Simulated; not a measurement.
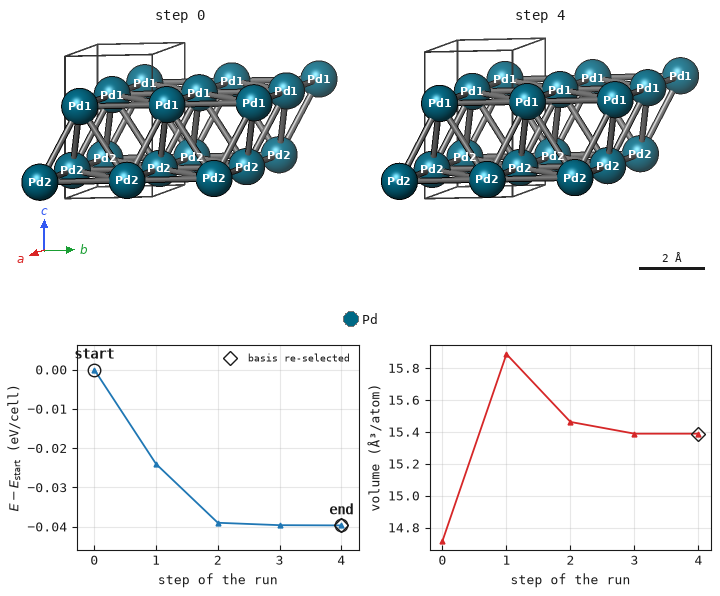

First and last geometry of a relaxation of solid Pd (built on the hcp type) (coarse preliminary run), with the history of the run. The picture is a ball-and-stick view of the cell of the calculation, repeated 3 × 3 × 1 with one cell outlined, seen slightly off an axis.

Theory: DFT PBE, scalar-relativistic, plane waves, PAW. Set-up: plane-wave cutoff 600 eV; k-point mesh 8 × 8 × 4; occupations gaussian; smearing width 0.05 eV; no spin polarisation; cell and atoms relaxed; force threshold 0.03 eV/Å; at most 60 steps.

Question: Read the history and describe the run.

Answer: It converged. The energy falls by 39.7 meV per cell of the calculation in 3 accepted moves (4 points after the start). All forces vanish by symmetry, so only the cell relaxes. Pressure: 8.45 GPa at the start and 0.07 GPa at the end. The SCF was repeated once at an unchanged geometry on a basis and grid sized afresh for the cell, which shifted the energy by 0.1 meV per cell of the calculation at most. The atoms keep their places relative to the cell (all moves are under 0.005 Å). The volume changes by +4.6 %, with a = b 2.750 → 2.771 Å (+0.7 %), c 4.492 → 4.629 Å (+3.0 %). Among the contacts that change: Pd1–Pd2 2.751 → 2.814 Å, Pd1–Pd1 2.750 → 2.771 Å. The space group stays P6_3/mmc (No. 194). The run took roughly 8 core-seconds on a shared host.
